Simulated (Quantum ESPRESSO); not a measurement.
# EuS: the choice of form of the Hubbard term

How much do the magnetic results of EuS hang on the form of the Hubbard term?

Method: PBE with U = 6 eV on Eu f (atomic projectors); plane waves with SSSP 1.3 efficiency PBE potentials, no spin-orbit coupling (settings of the first rung), in Quantum ESPRESSO 7.5.

The database entry behind the starting cell differs from later determinations by our own check (0.1 to 0.3 % short, probably kX units), so it need not match the best structure at ambient conditions.

## 1. The starting structure

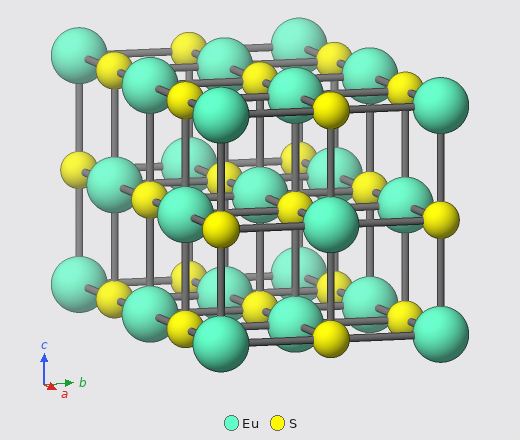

The cell as given, slightly off an axis (europium green, sulfur yellow). 2×1×1 cells are drawn. This picture shows the conventional cell, with its axes. Some periodic images of atoms are drawn too.

The cell comes from the Crystallography Open Database.

## 2. Rung 1, start ferro +

The input, pw.in:

```
&CONTROL
  calculation = 'scf'
  prefix = 'pwscf'
  outdir = './tmp'
  pseudo_dir = './pseudo'
  disk_io = 'nowf'
/
&SYSTEM
  ibrav = 0
  nat = 2
  ntyp = 2
  ecutwfc = 50
  ecutrho = 400
  nbnd = 22
  occupations = 'smearing'
  smearing = 'fd'
  degauss = 0.00367493
  nspin = 2
  starting_magnetization(1) = 0.4118
  starting_magnetization(2) = 0
/
&ELECTRONS
  conv_thr = 4d-09
  electron_maxstep = 150
  mixing_beta = 0.3
/
ATOMIC_SPECIES
Eu    151.9640 Eu.paw.z_17.atompaw.wentzcovitch.v1.2.upf
S      32.0600 s_pbe_v1.4.uspp.F.UPF
CELL_PARAMETERS bohr
   0.0000000000    5.6285492622    5.6285492622
   5.6285492622    0.0000000000    5.6285492622
   5.6285492622    5.6285492622    0.0000000000
ATOMIC_POSITIONS crystal
Eu      0.0000000000    0.0000000000    0.0000000000
S       0.5000000000    0.5000000000    0.5000000000
K_POINTS automatic
6 6 6 0 0 0
HUBBARD {atomic}
U Eu-4f 6.0000
```

Launch:

```bash
OMP_NUM_THREADS=1 mpirun -n 2 pw.x -nk 2 -in pw.in > pw.out
```

The log of the run:

```text
Program PWSCF v.7.5 starts

     file Eu.paw.z_17.atompaw.wentzcovitch.v1.2.upf: wavefunction(s)  6S 0P 5D 0D 4F 0F renormalized
     Message from routine setup:
     using ibrav=0 with symmetry is DISCOURAGED, use correct ibrav instead

     K-points division:     npool     =       2
     Subspace diagonalization in iterative solution of the eigenvalue problem:

     bravais-lattice index     =            0
     lattice parameter (alat)  =       7.9600  a.u.
     unit-cell volume          =     356.6313 (a.u.)^3
     number of atoms/cell      =            2
     number of atomic types    =            2
     number of electrons       =        23.00
     number of Kohn-Sham states=           22
     kinetic-energy cutoff     =      50.0000  Ry
     charge density cutoff     =     400.0000  Ry
     scf convergence threshold =      4.0E-09
     mixing beta               =       0.3000
     number of iterations used =            8  plain     mixing
     Exchange-correlation=  SLA  PW   PBX  PBC
                           (   1   4   3   4   0   0   0)
     Hubbard projectors: atomic
     Hubbard parameters of DFT+U (Dudarev formulation) in eV:
     U(Eu-4f) =  6.0000

     Internal variables: lda_plus_u =T, lda_plus_u_kind = 0

     Internal variables: orbital_resolved =F, hub_pot_fix =F, apply_U = F

     celldm(1)=   7.959971  celldm(2)=   0.000000  celldm(3)=   0.000000
     celldm(4)=   0.000000  celldm(5)=   0.000000  celldm(6)=   0.000000

     crystal axes: (cart. coord. in units of alat)
               a(1) = (   0.000000   0.707107   0.707107 )
               a(2) = (   0.707107   0.000000   0.707107 )
               a(3) = (   0.707107   0.707107   0.000000 )

     reciprocal axes: (cart. coord. in units 2 pi/alat)
               b(1) = ( -0.707107  0.707107  0.707107 )
               b(2) = (  0.707107 -0.707107  0.707107 )
               b(3) = (  0.707107  0.707107 -0.707107 )

     PseudoPot. # 1 for Eu read from file:
     Eu.paw.z_17.atompaw.wentzcovitch.v1.2.upf
     Pseudo is Projector augmented-wave + core cor, Zval = 17.0

     PseudoPot. # 2 for S  read from file:
     s_pbe_v1.4.uspp.F.UPF
     Pseudo is Ultrasoft + core correction, Zval =  6.0

     atomic species   valence    mass     pseudopotential
     Eu               17.00   151.96400     Eu( 1.00)
     S                 6.00    32.06000     S ( 1.00)

     Starting magnetic structure
     atomic species   magnetization
     Eu              0.412
     S               0.000

     48 Sym. Ops., with inversion, found

   Cartesian axes

     site n.     atom                  positions (alat units)
         1        Eu     tau(   1) = (   0.0000000   0.0000000   0.0000000  )
         2        S      tau(   2) = (   0.7071068   0.7071068   0.7071068  )

     number of k points=    16  Fermi-Dirac smearing, width (Ry)=  0.0037
                       cart. coord. in units 2pi/alat
        k(    1) = (   0.0000000   0.0000000   0.0000000), wk =   0.0046296
        k(    2) = (   0.1178511   0.1178511  -0.1178511), wk =   0.0370370
        k(    3) = (   0.2357023   0.2357023  -0.2357023), wk =   0.0370370
        k(    4) = (  -0.3535534  -0.3535534   0.3535534), wk =   0.0185185
        k(    5) = (   0.2357023   0.0000000  -0.0000000), wk =   0.0277778
        [... 11 further k-points ...]

     Dense  grid:    48119 G-vectors     FFT dimensions: (  54,  54,  54)

     Smooth grid:    16889 G-vectors     FFT dimensions: (  36,  36,  36)

     Generating pointlists ...
     new r_m :   0.2917 (alat units)  2.3218 (a.u.) for type    1
     new r_m :   0.2917 (alat units)  2.3218 (a.u.) for type    2

     Initial potential from superposition of free atoms

     starting charge      22.9952, renormalised to      23.0000

     STARTING HUBBARD OCCUPATIONS:

     =================== HUBBARD OCCUPATIONS ===================
     ------------------------ ATOM    1 ------------------------
     Tr[ns(  1)] (up, down, total) =   6.00000  0.00000  6.00000
     Atomic magnetic moment for atom   1 =   6.00000
     [... lines left out ...]
     Number of occupied Hubbard levels =    6.0000

     Atomic wfc used for Hubbard projectors are NOT orthogonalized

     Starting wfcs are   36 randomized atomic wfcs
     Checking if some PAW data can be deallocated...

     Self-consistent Calculation

     iteration #  1     ecut=    50.00 Ry     beta= 0.30
     Davidson diagonalization with overlap
     ethr =  1.00E-02,  avg # of iterations =  6.6

     =================== HUBBARD OCCUPATIONS ===================
     ------------------------ ATOM    1 ------------------------
     Tr[ns(  1)] (up, down, total) =   7.00080  0.01957  7.02037
     Atomic magnetic moment for atom   1 =   6.98123
     [... lines left out ...]
     Number of occupied Hubbard levels =    7.0204

     total energy              =    -666.77449034 Ry
     estimated scf accuracy    <       0.54106046 Ry

     total magnetization       =     7.00 Bohr mag/cell
     absolute magnetization    =     7.29 Bohr mag/cell

     iteration #  2     ecut=    50.00 Ry     beta= 0.30
     Davidson diagonalization with overlap
     ethr =  2.35E-03,  avg # of iterations =  2.2

     total energy              =    -666.87939568 Ry
     estimated scf accuracy    <       0.12282132 Ry

     total magnetization       =     7.00 Bohr mag/cell
     absolute magnetization    =     7.25 Bohr mag/cell

     [... further iterations left out ...]

     iteration # 12     ecut=    50.00 Ry     beta= 0.30
     Davidson diagonalization with overlap
     ethr =  9.82E-10,  avg # of iterations =  2.3

     total energy              =    -666.92367562 Ry
     estimated scf accuracy    <       0.00000004 Ry

     total magnetization       =     7.00 Bohr mag/cell
     absolute magnetization    =     7.14 Bohr mag/cell

     iteration # 13     ecut=    50.00 Ry     beta= 0.30
     Davidson diagonalization with overlap
     ethr =  1.76E-10,  avg # of iterations =  4.0

     Magnetic moment per site  (integrated on atomic sphere of radius R)
     atom   1 (R=0.292)  charge= 14.6829  magn=  6.8523
     atom   2 (R=0.292)  charge=  5.5180  magn= -0.0661

     End of self-consistent calculation

     =================== HUBBARD OCCUPATIONS ===================
     ------------------------ ATOM    1 ------------------------
     Tr[ns(  1)] (up, down, total) =   6.92991  0.01392  6.94383
     Atomic magnetic moment for atom   1 =   6.91599
     [... lines left out ...]
     Number of occupied Hubbard levels =    6.9438

     [... lines left out ...]
     the Fermi energy is     9.5816 ev

!    total energy              =    -666.92367563 Ry
     estimated scf accuracy    <          1.8E-09 Ry
     smearing contrib. (-TS)   =      -0.00002033 Ry
     internal energy E=F+TS    =    -666.92365531 Ry

     The total energy is F=E-TS. E is the sum of the following terms:
     one-electron contribution =     -88.63154721 Ry
     hartree contribution      =      60.48418294 Ry
     xc contribution           =     -29.96700377 Ry
     ewald contribution        =    -152.11607848 Ry
     Hubbard energy            =       0.01835614 Ry
     one-center paw contrib.   =    -456.71156494 Ry

     total magnetization       =     7.00 Bohr mag/cell
     absolute magnetization    =     7.14 Bohr mag/cell

     convergence has been achieved in  13 iterations

=------------------------------------------------------------------------------=
   JOB DONE.
=------------------------------------------------------------------------------=
```

Run time: 62 s. Hardware: 2 MPI ranks of Intel Xeon Platinum 8259CL at 2.50GHz (Skylake/Cascade Lake), shared host; peak memory 0.63 GiB; 2.1 min of CPU time.

Spin moment in the atom's sphere by atom:

```
atom  spin moment in the atom's sphere (μB)
 Eu1                                   6.85
  S2                                  -0.07
```

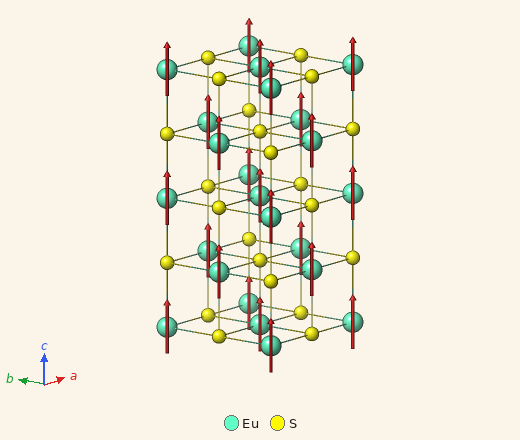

Spin moment in the atom's sphere as arrows, the longest 6.85 μB. Up and down stand for the sign. Arrows give size and sign along the axis of quantisation, drawn up and down the page. 1×1×2 conventional cells are drawn. Some periodic images of atoms are drawn too.

This step gave:

| Quantity | Value |
| --- | --- |
| magnetization | 7 μB |
| final state | ferromagnetic |

## 3. Rung 1, start antiferro q=(0,1/2,1/2) +-

The wavevector q is in fractions of the reciprocal vectors of the crystal's primitive cell, as the cells of these inputs are built from it; moments change sign between cells as cos(2π q·R).

The input, pw.in:

```
&CONTROL
  calculation = 'scf'
  prefix = 'pwscf'
  outdir = './tmp'
  pseudo_dir = './pseudo'
  disk_io = 'nowf'
/
&SYSTEM
  ibrav = 0
  nat = 4
  ntyp = 3
  ecutwfc = 50
  ecutrho = 400
  nbnd = 32
  occupations = 'smearing'
  smearing = 'fd'
  degauss = 0.00367493
  nspin = 2
  starting_magnetization(1) = 0.4118
  starting_magnetization(2) = -0.4118
  starting_magnetization(3) = 0
/
&ELECTRONS
  conv_thr = 8d-09
  electron_maxstep = 150
  mixing_beta = 0.3
/
ATOMIC_SPECIES
Eu1   151.9640 Eu.paw.z_17.atompaw.wentzcovitch.v1.2.upf
Eu2   151.9640 Eu.paw.z_17.atompaw.wentzcovitch.v1.2.upf
S      32.0600 s_pbe_v1.4.uspp.F.UPF
CELL_PARAMETERS bohr
   0.0000000000    5.6285492622    5.6285492622
  11.2570985244    0.0000000000   11.2570985244
  11.2570985244    5.6285492622    5.6285492622
ATOMIC_POSITIONS crystal
Eu1     0.0000000000    0.0000000000    0.0000000000
Eu2     0.0000000000    0.5000000000    0.0000000000
S       0.5000000000    0.0000000000    0.5000000000
S       0.5000000000    0.5000000000    0.5000000000
K_POINTS automatic
6 3 6 0 0 0
HUBBARD {atomic}
U Eu1-4f 6.0000
U Eu2-4f 6.0000
```

The log of the run:

```text
     [... lines left out ...]
Program PWSCF v.7.5 starts
     [... lines left out ...]
     number of atoms/cell      =            4
     [... lines left out ...]
     number of electrons       =        46.00
     number of Kohn-Sham states=           32
     kinetic-energy cutoff     =      50.0000  Ry
     charge density cutoff     =     400.0000  Ry
     scf convergence threshold =      8.0E-09
     [... lines left out ...]
     16 Sym. Ops., with inversion, found
     [... lines left out ...]
     number of k points=    20  Fermi-Dirac smearing, width (Ry)=  0.0037
     [... lines left out ...]
     iteration # 15     ecut=    50.00 Ry     beta= 0.30
     [... lines left out ...]
     Magnetic moment per site  (integrated on atomic sphere of radius R)
     atom   1 (R=0.292)  charge= 14.6844  magn=  6.8445
     atom   2 (R=0.292)  charge= 14.6844  magn= -6.8445
     atom   3 (R=0.292)  charge=  5.5186  magn=  0.0238
     atom   4 (R=0.292)  charge=  5.5186  magn= -0.0238
     [... lines left out ...]
     Tr[ns(  1)] (up, down, total) =   6.93391  0.01401  6.94793
     [... lines left out ...]
     Tr[ns(  2)] (up, down, total) =   0.01401  6.93392  6.94793
     [... lines left out ...]
     the Fermi energy is     9.6052 ev
!    total energy              =   -1333.84594827 Ry
     estimated scf accuracy    <          2.9E-10 Ry
     smearing contrib. (-TS)   =      -0.00000167 Ry
     [... lines left out ...]
     total magnetization       =    -0.00 Bohr mag/cell
     absolute magnetization    =    14.09 Bohr mag/cell
     convergence has been achieved in  15 iterations
```

Elapsed: 4.6 min, on 2 MPI ranks; peak memory 1.3 GiB; 9.1 min of CPU time.

Spin moment in the atom's sphere by atom:

```
atom  spin moment in the atom's sphere (μB)
 Eu1                                   6.84
 Eu2                                  -6.84
  S3                                   0.02
  S4                                  -0.02
```

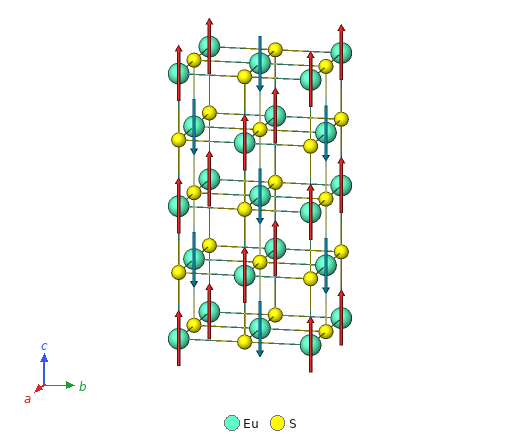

Spin moment in the atom's sphere as arrows, the longest 6.84 μB. Up and down stand for the sign. Arrows give size and sign along the axis of quantisation, drawn up and down the page. The two directions have two colours. 1×1×2 conventional cells are drawn. Some periodic images of atoms are drawn too.

This step gave:

- magnetization: 0 μB
- final state: antiferromagnetic

## 4. Rung 2, start ferro +

The input, pw.in:

```
&CONTROL
  calculation = 'scf'
  prefix = 'pwscf'
  outdir = './tmp'
  pseudo_dir = './pseudo'
  disk_io = 'nowf'
/
&SYSTEM
  ibrav = 0
  nat = 2
  ntyp = 2
  ecutwfc = 50
  ecutrho = 400
  nbnd = 22
  occupations = 'smearing'
  smearing = 'fd'
  degauss = 0.00367493
  nspin = 2
  starting_magnetization(1) = 0.4118
  starting_magnetization(2) = 0
/
&ELECTRONS
  conv_thr = 4d-09
  electron_maxstep = 150
  mixing_beta = 0.3
/
ATOMIC_SPECIES
Eu    151.9640 Eu.paw.z_17.atompaw.wentzcovitch.v1.2.upf
S      32.0600 s_pbe_v1.4.uspp.F.UPF
CELL_PARAMETERS bohr
   0.0000000000    5.6285492622    5.6285492622
   5.6285492622    0.0000000000    5.6285492622
   5.6285492622    5.6285492622    0.0000000000
ATOMIC_POSITIONS crystal
Eu      0.0000000000    0.0000000000    0.0000000000
S       0.5000000000    0.5000000000    0.5000000000
K_POINTS automatic
6 6 6 0 0 0
HUBBARD {norm-atomic}
U Eu-4f 6.0000
```

The log of the run:

```text
     [... lines left out ...]
Program PWSCF v.7.5 starts
     [... lines left out ...]
     number of atoms/cell      =            2
     [... lines left out ...]
     number of electrons       =        23.00
     number of Kohn-Sham states=           22
     kinetic-energy cutoff     =      50.0000  Ry
     charge density cutoff     =     400.0000  Ry
     scf convergence threshold =      4.0E-09
     [... lines left out ...]
     48 Sym. Ops., with inversion, found
     [... lines left out ...]
     number of k points=    16  Fermi-Dirac smearing, width (Ry)=  0.0037
     [... lines left out ...]
     iteration # 13     ecut=    50.00 Ry     beta= 0.30
     [... lines left out ...]
     Magnetic moment per site  (integrated on atomic sphere of radius R)
     atom   1 (R=0.292)  charge= 14.6828  magn=  6.8522
     atom   2 (R=0.292)  charge=  5.5179  magn= -0.0661
     [... lines left out ...]
     Tr[ns(  1)] (up, down, total) =   6.92532  0.01392  6.93924
     [... lines left out ...]
     the Fermi energy is     9.5827 ev
!    total energy              =    -666.92271127 Ry
     estimated scf accuracy    <          2.5E-09 Ry
     smearing contrib. (-TS)   =      -0.00002071 Ry
     [... lines left out ...]
     total magnetization       =     7.00 Bohr mag/cell
     absolute magnetization    =     7.14 Bohr mag/cell
     convergence has been achieved in  13 iterations
```

The job ended after 62 s (2 MPI ranks; peak memory 0.63 GiB; 2 min of CPU time).

Numbers from this step:

```yaml
magnetization: 7 μB
final_state: ferromagnetic
largest_moment: 6.852 μB
```

## 5. Rung 2, start antiferro q=(0,1/2,1/2) +-

The input, pw.in:

```
&CONTROL
  calculation = 'scf'
  prefix = 'pwscf'
  outdir = './tmp'
  pseudo_dir = './pseudo'
  disk_io = 'nowf'
/
&SYSTEM
  ibrav = 0
  nat = 4
  ntyp = 3
  ecutwfc = 50
  ecutrho = 400
  nbnd = 32
  occupations = 'smearing'
  smearing = 'fd'
  degauss = 0.00367493
  nspin = 2
  starting_magnetization(1) = 0.4118
  starting_magnetization(2) = -0.4118
  starting_magnetization(3) = 0
/
&ELECTRONS
  conv_thr = 8d-09
  electron_maxstep = 150
  mixing_beta = 0.3
/
ATOMIC_SPECIES
Eu1   151.9640 Eu.paw.z_17.atompaw.wentzcovitch.v1.2.upf
Eu2   151.9640 Eu.paw.z_17.atompaw.wentzcovitch.v1.2.upf
S      32.0600 s_pbe_v1.4.uspp.F.UPF
CELL_PARAMETERS bohr
   0.0000000000    5.6285492622    5.6285492622
  11.2570985244    0.0000000000   11.2570985244
  11.2570985244    5.6285492622    5.6285492622
ATOMIC_POSITIONS crystal
Eu1     0.0000000000    0.0000000000    0.0000000000
Eu2     0.0000000000    0.5000000000    0.0000000000
S       0.5000000000    0.0000000000    0.5000000000
S       0.5000000000    0.5000000000    0.5000000000
K_POINTS automatic
6 3 6 0 0 0
HUBBARD {norm-atomic}
U Eu1-4f 6.0000
U Eu2-4f 6.0000
```

The log of the run:

```text
     [... lines left out ...]
Program PWSCF v.7.5 starts
     [... lines left out ...]
     number of atoms/cell      =            4
     [... lines left out ...]
     number of electrons       =        46.00
     number of Kohn-Sham states=           32
     kinetic-energy cutoff     =      50.0000  Ry
     charge density cutoff     =     400.0000  Ry
     scf convergence threshold =      8.0E-09
     [... lines left out ...]
     16 Sym. Ops., with inversion, found
     [... lines left out ...]
     number of k points=    20  Fermi-Dirac smearing, width (Ry)=  0.0037
     [... lines left out ...]
     iteration # 13     ecut=    50.00 Ry     beta= 0.30
     [... lines left out ...]
     Magnetic moment per site  (integrated on atomic sphere of radius R)
     atom   1 (R=0.292)  charge= 14.6843  magn=  6.8444
     atom   2 (R=0.292)  charge= 14.6843  magn= -6.8444
     atom   3 (R=0.292)  charge=  5.5186  magn=  0.0239
     atom   4 (R=0.292)  charge=  5.5186  magn= -0.0239
     [... lines left out ...]
     Tr[ns(  1)] (up, down, total) =   6.92933  0.01401  6.94334
     [... lines left out ...]
     Tr[ns(  2)] (up, down, total) =   0.01401  6.92933  6.94334
     [... lines left out ...]
     the Fermi energy is     9.6070 ev
!    total energy              =   -1333.84401810 Ry
     estimated scf accuracy    <          7.1E-09 Ry
     smearing contrib. (-TS)   =      -0.00000173 Ry
     [... lines left out ...]
     total magnetization       =     0.00 Bohr mag/cell
     absolute magnetization    =    14.09 Bohr mag/cell
     convergence has been achieved in  13 iterations
```

Run time: 4 min. Hardware: 2 MPI ranks; peak memory 1.3 GiB; 8 min of CPU time.

This step gave:

```yaml
magnetization: 0 μB
final_state: antiferromagnetic
largest_moment: 6.844 μB
```

(Part 1 of 2 ends here.)

[Logs and program files are shortened in this print: banners, set-up blocks, solver, clock and traceback lines can be left out without a mark of their own.]

[Logs are printed without paths, hosts, clocks, repeated set-up lines and the standing remarks that a program may print on its own settings, such as how far it seeks lower states.]

[Hosts, paths, dates, database ids (printed as entryN), source tags and the programs' standing remarks are cut or masked in the printed files.]

[Where a cell is said to come from a database of computed structures, the database is the Materials Project.]
